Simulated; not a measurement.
## Nudged elastic band, with input and output: WHClF4

The run: nudged elastic band of WHClF4. Method and program: RKS PBE0/def2-SVP.

It belongs to a series of runs on one base structure; here: band between the two ends. Figures and captions count atoms from 1; the log counts them from 0 in places.

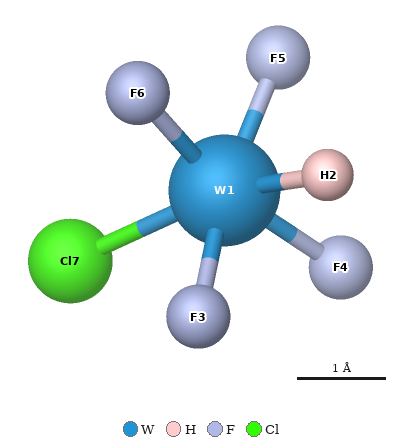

Figure 1. The starting structure (ball-and-stick view, seen at a tilt; atoms are numbered from 1 in the order of the input). Sticks mark near contacts.

## Input
```yaml
crystal:
  periodic: [false, false, false]
  atoms:
    - { symbol: W, position_ang: [0.048942, 0.0, 0.003518] }
    - { symbol: H, position_ang: [0.299364, 0.0, 1.695261] }
    - { symbol: F, position_ang: [1.894721, 0.0, 0.17891] }
    - { symbol: F, position_ang: [-0.039733, 1.822171, 0.207399] }
    - { symbol: F, position_ang: [-1.770599, 0.0, 0.267788] }
    - { symbol: F, position_ang: [-0.039733, -1.822171, 0.207399] }
    - { symbol: Cl, position_ang: [0.416539, 0.0, -2.290675] }
basis:
  gaussian: { orbitals: def2-SVP }
hamiltonian:
  xc: pbe0
neb:
  order_check: false
  images: 5
  f_tol: 0.05
  max_iterations: 60
  spring: 0.5
  final_atoms:
    - { symbol: W, position_ang: [-0.49498344, 5.952e-05, -0.17350197] }
    - { symbol: H, position_ang: [1.77222978, -0.00050451, 1.49539867] }
    - { symbol: F, position_ang: [1.82592849, 0.00018846, 0.56590093] }
    - { symbol: F, position_ang: [-0.39201134, 1.79778251, 0.20644232] }
    - { symbol: F, position_ang: [-2.33739706, 1.281e-05, 0.00197652] }
    - { symbol: F, position_ang: [-0.3921192, -1.79758249, 0.20692335] }
    - { symbol: Cl, position_ang: [0.82785377, 4.37e-05, -2.03353983] }
  initial_path:
    images:
      - { positions_ang: [[0.048942, 0.0, 0.003518], [0.299364, 0.0, 1.695261], [1.894721, 0.0, 0.17891], [-0.039733, 1.822171, 0.207399], [-1.770599, 0.0, 0.267788], [-0.039733, -1.822171, 0.207399], [0.416539, 0.0, -2.290675]] }
      - { positions_ang: [[0.0325942, 0.0, 0.00244741], [0.47846791, 0.0, 1.70630646], [1.87303134, 0.0, 0.42752873], [-0.02652247, 1.83144733, 0.13836808], [-1.79709764, 0.0, 0.1802597], [-0.02652247, -1.83144733, 0.13836808], [0.27555012, 0.0, -2.32367846]] }
      - { positions_ang: [[0.0162464, 0.0, 0.00137682], [0.65757181, 0.0, 1.71735192], [1.85134168, 0.0, 0.67614746], [-0.01331193, 1.84072367, 0.06933716], [-1.82359628, 0.0, 0.09273141], [-0.01331193, -1.84072367, 0.06933716], [0.13456125, 0.0, -2.35668193]] }
      - { positions_ang: [[-0.0001014, 0.0, 0.00030624], [0.83667572, 0.0, 1.72839738], [1.82965202, 0.0, 0.92476619], [-0.0001014, 1.85, 0.00030624], [-1.85009492, 0.0, 0.00520311], [-0.0001014, -1.85, 0.00030624], [-0.00642763, 0.0, -2.38968539]] }
      - { positions_ang: [[-0.16506208, 1.984e-05, -0.05762983], [1.14852707, -0.00016817, 1.65073114], [1.82841084, 6.282e-05, 0.80514444], [-0.13073805, 1.83259417, 0.06901827], [-2.01252896, 4.27e-06, 0.00412758], [-0.130774, -1.8325275, 0.06917861], [0.27166617, 1.457e-05, -2.2709702]] }
      - { positions_ang: [[-0.33002276, 3.968e-05, -0.1155659], [1.46037843, -0.00033634, 1.57306491], [1.82716966, 0.00012564, 0.68552268], [-0.26137469, 1.81518834, 0.13773029], [-2.17496301, 8.54e-06, 0.00305205], [-0.2614466, -1.81505499, 0.13805098], [0.54975997, 2.913e-05, -2.15225502]] }
      - { positions_ang: [[-0.49498344, 5.952e-05, -0.17350197], [1.77222978, -0.00050451, 1.49539867], [1.82592849, 0.00018846, 0.56590093], [-0.39201134, 1.79778251, 0.20644232], [-2.33739706, 1.281e-05, 0.00197652], [-0.3921192, -1.79758249, 0.20692335], [0.82785377, 4.37e-05, -2.03353983]] }
```

Command:
```bash
dft run input.yaml --threads 2 --pin off --max-ram 3072MiB --backend cpu --events-out ev --progress --plain --runs-dir out
```

## Log
```
Engine: dft, aarch64-unknown-linux-gnu
Functional definition: PBE0
  parameter a = 0.25
  parameter kappa = 0.804
  parameter beta = 0.06672455060314922
  exchange = (1 - a)*pbe_x(kappa = kappa, mu = beta*pi^2/3) + a*exact_x
  correlation = pbe_c(beta = beta)
1133 factors; integrals over basis functions are off by at most 1.9e-4 eV
mean field evaluation 1: about -25200.2975 eV, gradient 7.1e1 eV
mean field evaluation 2: about -25119.5809 eV, gradient 2.3e2 eV
mean field evaluation 4: about -25209.4454 eV, gradient 1.4e1 eV
mean field evaluation 8: about -25209.8496 eV, gradient 3.8e-1 eV
mean field evaluation 16: about -25209.8500 eV, gradient 1.8e-4 eV
mean field -25209.85002391 eV, -926.4449005288 hartree, gradient 5.7e-5 eV, S^2 0.000000; 0 other end points of the search recorded, 0 dependent functions left out
the calculation of the forces begins
reference -25209.85007766 eV, -926.4449025040 hartree; 34, 34 occupied and 77, 77 virtual orbitals, 1133 factors
1135 factors; integrals over basis functions are off by at most 1.4e-3 eV
mean field evaluation 32: about -25208.9067 eV, gradient 9.3e-3 eV
mean field -25208.90669357 eV, -926.4102337779 hartree, gradient 3.5e-5 eV, S^2 0.000000; 0 other end points of the search recorded, 0 dependent functions left out
[... from here on the field's lines of each further geometry are left out, up to the last ...]
NEB iter   1: max|band force component| = 2.409e0 eV/Å  barrier→ = 3.2747 eV  barrier← = 2.3314 eV  Δτ_max = 0.2000 Å  (357 SCF iters)
NEB iter   2: max|band force component| = 2.414e0 eV/Å  barrier→ = 2.3834 eV  barrier← = 1.4401 eV  Δτ_max = 0.2000 Å  (229 SCF iters)
NEB iter   3: max|band force component| = 2.783e0 eV/Å  barrier→ = 1.5851 eV  barrier← = 0.6417 eV  Δτ_max = 0.0799 Å  (200 SCF iters)
NEB iter   4: max|band force component| = 2.076e0 eV/Å  barrier→ = 1.5076 eV  barrier← = 0.5643 eV  Δτ_max = 0.1558 Å  (194 SCF iters)
NEB iter   5: max|band force component| = 1.129e0 eV/Å  barrier→ = 1.6396 eV  barrier← = 0.6963 eV  Δτ_max = 0.2000 Å  (195 SCF iters)
NEB iter   6: max|band force component| = 1.560e0 eV/Å  barrier→ = 1.3418 eV  barrier← = 0.3985 eV  Δτ_max = 0.2000 Å  (196 SCF iters)
NEB iter   7: max|band force component| = 7.493e-1 eV/Å  barrier→ = 1.1934 eV  barrier← = 0.2500 eV  Δτ_max = 0.0850 Å  (200 SCF iters)
NEB iter   8: max|band force component| = 4.912e-1 eV/Å  barrier→ = 1.1425 eV  barrier← = 0.1992 eV  CI = image 4  Δτ_max = 0.1692 Å  (190 SCF iters)
NEB iter   9: max|band force component| = 3.601e-1 eV/Å  barrier→ = 1.2466 eV  barrier← = 0.3032 eV  CI = image 4  Δτ_max = 0.0711 Å  (196 SCF iters)
NEB iter  10: max|band force component| = 5.818e-1 eV/Å  barrier→ = 1.2289 eV  barrier← = 0.2856 eV  CI = image 4  Δτ_max = 0.0353 Å  (182 SCF iters)
NEB iter  11: max|band force component| = 1.748e-1 eV/Å  barrier→ = 1.2378 eV  barrier← = 0.2945 eV  CI = image 4  Δτ_max = 0.0256 Å  (190 SCF iters)
NEB iter  12: max|band force component| = 7.374e-2 eV/Å  barrier→ = 1.2417 eV  barrier← = 0.2983 eV  CI = image 4  Δτ_max = 0.0060 Å  (191 SCF iters)
the calculation of the forces begins
reference -25208.83252738 eV, -926.4075082209 hartree; 34, 34 occupied and 77, 77 virtual orbitals, 1135 factors
1133 factors; integrals over basis functions are off by at most 1.3e-3 eV
mean field evaluation 704: about -25207.8993 eV, gradient 2.0e1 eV
mean field -25208.60866229 eV, -926.3992813306 hartree, gradient 2.2e-5 eV, S^2 0.000000; 1 other end points of the search recorded, 0 dependent functions left out
the calculation of the forces begins
reference -25208.60871412 eV, -926.3992832352 hartree; 34, 34 occupied and 77, 77 virtual orbitals, 1133 factors
NEB iter  13: max|band force component| = 1.387e-2 eV/Å  barrier→ = 1.2414 eV  barrier← = 0.2980 eV  CI = image 4  Δτ_max = 0.0000 Å  (341 SCF iters)
```

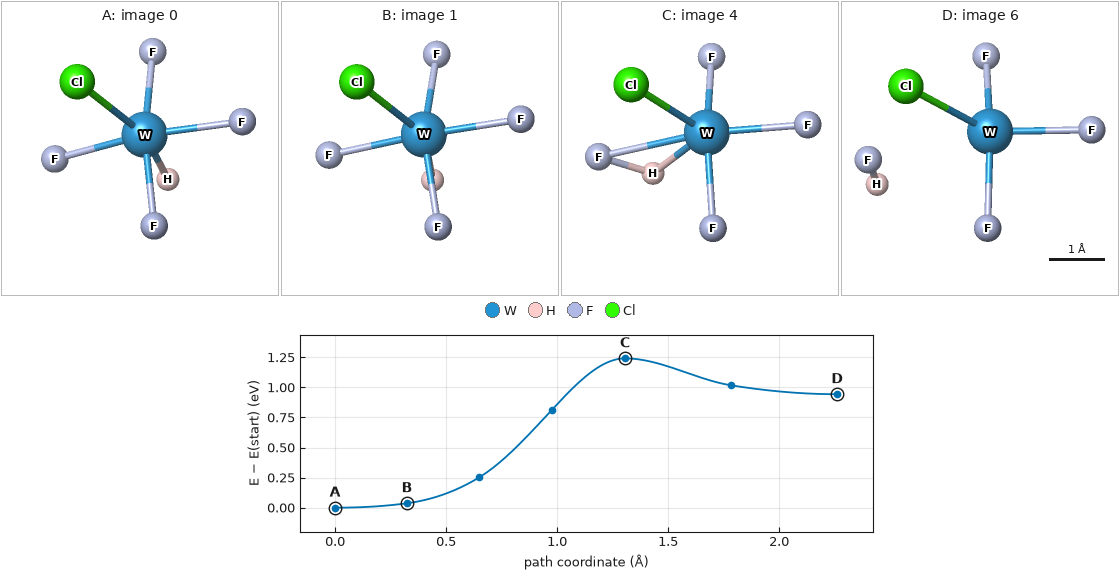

Figure 2. Images of the last band (counted from 0; ball-and-stick, seen at a tilt) above the energy along the path; the line is a cubic interpolation that uses the forces. The highest image is number 4, 1.241 eV above the start and 0.298 eV above the end (the climbing image); the end lies 0.943 eV above the start. The path is 2.26 Å long. The band converged in 13 iterations.

```
Total energy: -25208.60871412 eV, -926.3992832352 hartree
Atom 0 at    -0.234731     0.000002    -0.037873 Å, force    -0.010666     0.000018     0.013664 eV/Å
Atom 1 at     1.033521    -0.000002     1.219132 Å, force    -0.002473     0.000008     0.006646 eV/Å
Atom 2 at     1.870476    -0.000005     0.400319 Å, force     0.011820    -0.000010    -0.015463 eV/Å
Atom 3 at    -0.255965     1.795823     0.341309 Å, force    -0.001887     0.000807     0.001188 eV/Å
Atom 4 at    -2.087531     0.000019     0.079502 Å, force    -0.004983     0.000000    -0.003805 eV/Å
Atom 5 at    -0.255997    -1.795814     0.341331 Å, force    -0.001881    -0.000824     0.001188 eV/Å
Atom 6 at     0.739729    -0.000023    -2.074120 Å, force     0.010071    -0.000000    -0.003419 eV/Å
Dipole moment:    -0.038464    -0.000001     0.119687 e Å
this run last wrote the band of iteration 13 to [file]
```

## The last band as extended XYZ (Å, eV, eV/Å)
```
7
Properties=species:S:1:pos:R:3:forces:R:3 image=0 energy=-25209.85002
W     0.0489    0.0000    0.0035    0.0287   0.0000  -0.0208
H     0.2994    0.0000    1.6953    0.0002   0.0000   0.0209
F     1.8947    0.0000    0.1789   -0.0217   0.0000  -0.0059
F    -0.0397    1.8222    0.2074   -0.0044  -0.0001   0.0046
F    -1.7706    0.0000    0.2678    0.0040   0.0000  -0.0040
F    -0.0397   -1.8222    0.2074   -0.0044   0.0001   0.0046
Cl    0.4165    0.0000   -2.2907   -0.0023   0.0000   0.0005
7
Properties=species:S:1:pos:R:3:forces:R:3 image=1 energy=-25209.81313
W     0.0270    0.0000    0.0127    0.0539   0.0000  -0.0022
H     0.4673    0.0000    1.6501   -0.1742   0.0000   0.1162
F     1.8976    0.0000    0.1017    0.0041   0.0000  -0.0024
F    -0.1239    1.8026    0.3161    0.0763   0.0101  -0.0333
F    -1.8191    0.0000    0.1220    0.0636   0.0000   0.0181
F    -0.1239   -1.8026    0.3161    0.0763  -0.0101  -0.0334
Cl    0.4846    0.0000   -2.2491   -0.1000   0.0000  -0.0630
7
Properties=species:S:1:pos:R:3:forces:R:3 image=2 energy=-25209.59737
W    -0.0275    0.0000    0.0119    0.3421   0.0000   0.0368
H     0.6672    0.0000    1.5161   -0.6895   0.0000   0.6361
F     1.8920    0.0000    0.1112   -0.0001   0.0000  -0.3752
F    -0.2135    1.7920    0.3536    0.1238  -0.0088  -0.0012
F    -1.8956    0.0000    0.0961    0.3622   0.0000  -0.0458
F    -0.2135   -1.7920    0.3536    0.1238   0.0088  -0.0012
Cl    0.6005    0.0000   -2.1729   -0.2623   0.0000  -0.2495
7
Properties=species:S:1:pos:R:3:forces:R:3 image=3 energy=-25209.03574
W    -0.1186    0.0000    0.0016    0.7228   0.0000   0.2146
H     0.8517    0.0000    1.3435   -1.2384   0.0000   0.8635
F     1.8907    0.0000    0.2185    0.1012   0.0000  -0.9832
F    -0.2483    1.7944    0.3530    0.0208  -0.0066   0.0395
F    -1.9955    0.0000    0.1028    0.5687   0.0000  -0.0490
F    -0.2483   -1.7944    0.3530    0.0208   0.0066   0.0395
Cl    0.6778    0.0000   -2.1029   -0.1959   0.0000  -0.1249
7
Properties=species:S:1:pos:R:3:forces:R:3 image=4 energy=-25208.60866
W    -0.2347    0.0000   -0.0379   -0.0107   0.0000   0.0137
H     1.0335    0.0000    1.2191   -0.0025   0.0000   0.0066
F     1.8705    0.0000    0.4003    0.0118   0.0000  -0.0155
F    -0.2560    1.7958    0.3413   -0.0019   0.0008   0.0012
F    -2.0875    0.0000    0.0795   -0.0050   0.0000  -0.0038
F    -0.2560   -1.7958    0.3413   -0.0019  -0.0008   0.0012
Cl    0.7397    0.0000   -2.0741    0.0101   0.0000  -0.0034
7
Properties=species:S:1:pos:R:3:forces:R:3 image=5 energy=-25208.83248
W    -0.3999    0.0000   -0.1364   -0.1117   0.0000  -0.0556
H     1.3739    0.0000    1.3532    0.2315   0.0000   0.0745
F     1.8492    0.0000    0.5324   -0.0071   0.0000   0.0638
F    -0.2957    1.7935    0.2629   -0.0217  -0.0011  -0.0457
F    -2.2382    0.0001    0.0554   -0.0964   0.0000   0.0082
F    -0.2958   -1.7934    0.2629   -0.0217   0.0011  -0.0457
Cl    0.8159   -0.0001   -2.0608    0.0272   0.0000   0.0005
7
Properties=species:S:1:pos:R:3:forces:R:3 image=6 energy=-25208.90669
W    -0.4950    0.0001   -0.1735    0.0034   0.0002   0.0057
H     1.7722   -0.0005    1.4954   -0.0021   0.0002   0.0009
F     1.8259    0.0002    0.5659    0.0084  -0.0004  -0.0036
F    -0.3920    1.7978    0.2064    0.0004   0.0151   0.0027
F    -2.3374    0.0000    0.0020   -0.0180   0.0003  -0.0013
F    -0.3921   -1.7976    0.2069    0.0012  -0.0152   0.0023
Cl    0.8279    0.0000   -2.0335    0.0066  -0.0003  -0.0068
```

## Results in brief

```tsv
quantity	value
outcome	converged
highest image above the start	1.241 eV
highest image above the end	0.298 eV
hardware	2 threads of Arm Neoverse V1, 24 GiB of memory available, shared host
wall time	5 min (CPU time 9.7 min)
peak memory	0.28 GiB
```

## Remarks

Whether the highest image is a saddle point, and of what order, was not checked.
